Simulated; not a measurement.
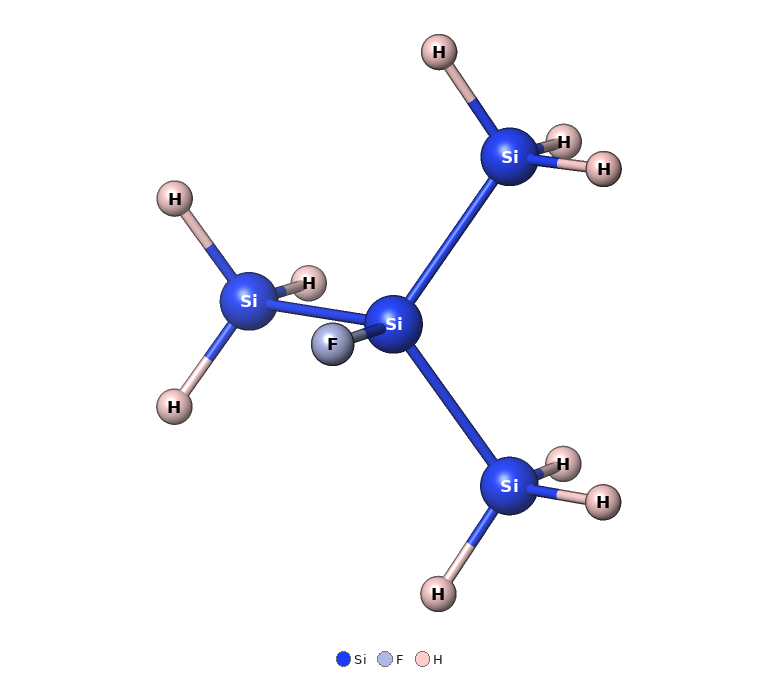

Ball-and-stick drawing of a structure.

Identify the structure.

Formula FH₉Si₄. The point group is C3v. Coordination: 4 Si tetrahedral.

More results for the same structure follow; atom numbers are the same in all pictures, views and colours differ. The computed structure is the end point of a PBE0-D4/def2-TZVP optimisation.

### Shape

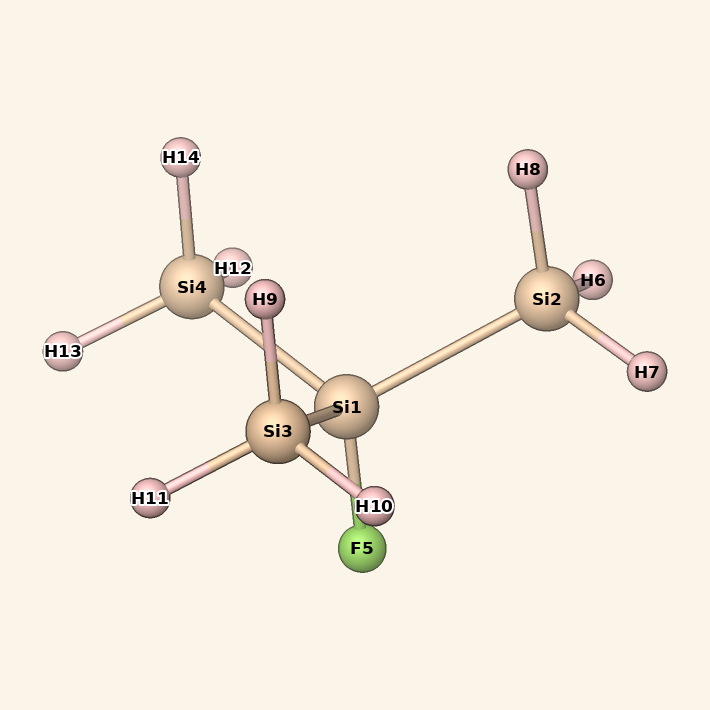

Si1 lies behind Si3. The molecule seen a little off the Si3–Si1 bond, Si3 in front. Distant atoms are faded towards the background colour.

Question: What is the torsion angle H9–Si3–Si1–Si2? The sign is positive where the front bond must turn clockwise to cover the back bond.

Answer: 60°, synclinal (gauche). The bonds about Si3–Si1 are staggered.

### Electronic properties

Method: RKS PBE0-D4/def2-TZVP.

Predict the main results.

- dipole moment: 1.02 D
- dispersion correction: −32.2 kJ/mol

### Vibrations

Harmonic vibrations computed with RKS PBE0-D4/def2-TZVP at a stationary point of the same level.

Question: List the wavenumbers.

Answer: 36 modes: 70, 80, 80, 97, 97, 106, 175, 175, 331, 407, 407, 443, 512, 512, 538, 567, 568, 836, 850, 850, 898, 925, 931, 931, 935, 935, 945, 2209, 2209, 2215, 2222, 2223, 2226, 2227, 2228, 2229 cm⁻¹.

### Charges

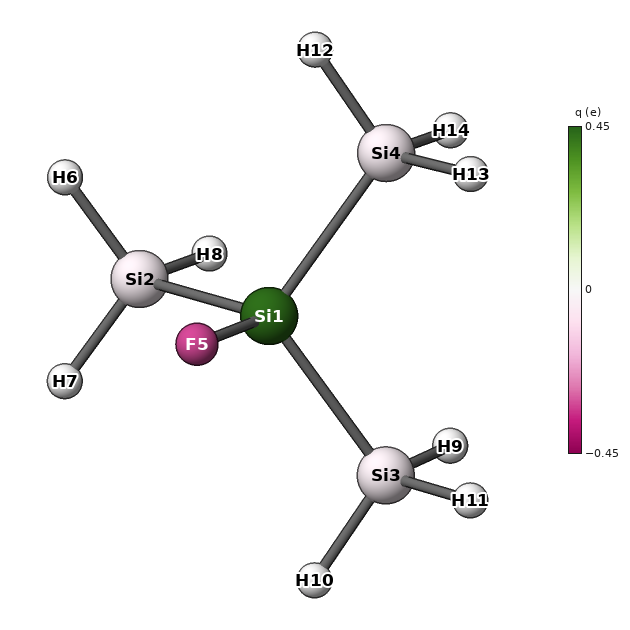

Atoms are coloured by their Mulliken charges. Properties computed with RKS PBE0-D4/def2-TZVP.

Question: Which atom carries the highest charge (most positive or least negative)?

Answer: Si1 (0.43 e).

Question: And the lowest?

Answer: F5 (−0.32 e).

List the Mulliken charges.

```json
{"atom": "Si1", "value (e)": "0.43"}
{"atom": "Si2", "value (e)": "−0.03"}
{"atom": "Si3", "value (e)": "−0.03"}
{"atom": "Si4", "value (e)": "−0.03"}
{"atom": "F5", "value (e)": "−0.32"}
{"atom": "H6", "value (e)": "0.00"}
{"atom": "H7", "value (e)": "0.00"}
{"atom": "H8", "value (e)": "0.00"}
{"atom": "H9", "value (e)": "0.00"}
{"atom": "H10", "value (e)": "0.00"}
{"atom": "H11", "value (e)": "0.00"}
{"atom": "H12", "value (e)": "0.00"}
{"atom": "H13", "value (e)": "0.00"}
{"atom": "H14", "value (e)": "0.00"}
```

Mulliken values depend strongly on the basis set and can even reverse the polarity of a bond.

Wall times with 14 atoms in the input: PBE0-D4/def2-TZVP relaxation, 22 s; PBE0-D4/def2-TZVP vibrational analysis, 84 s. They ran on one NVIDIA H100 GPU, with 4 threads of AMD EPYC 7R13. Launch command: `dft run in.yaml --threads 4 --pin off --events-out ev --progress --plain --max-ram 66560MiB --backend cuda --devices 0, --max-vram 37GiB`. Each time covers all that its run computed. The hosts and some GPUs were shared, and the program was a development build.
